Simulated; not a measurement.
# Honeycomb GaAs bilayer: how its atoms lie

Honeycomb GaAs bilayer; a = 4.015 Å in the plane. Cell and atoms were relaxed with PBE with D3(BJ) dispersion.

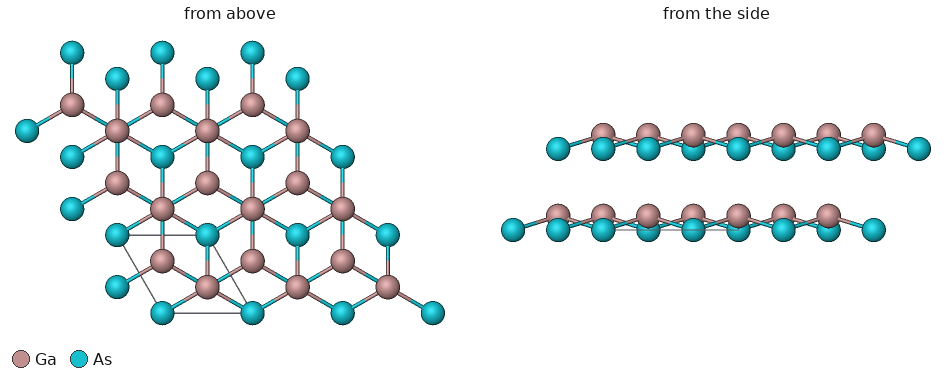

Two layers lie on one another. The gap between them, from the highest nuclei of one to the lowest of the next, measures 2.99 Å, and no bonds cross it. The closest atoms on its two sides are 3.78 Å apart. Each Ga has three As neighbours, 2.40 Å away, in a flat triangle.

The run (cell relaxation, PBE-D3(BJ), GaAs, 4 atoms, k-mesh 12×12×1, cutoff 420 eV) took 74 s on 4 threads of Arm Neoverse V1, shared host.
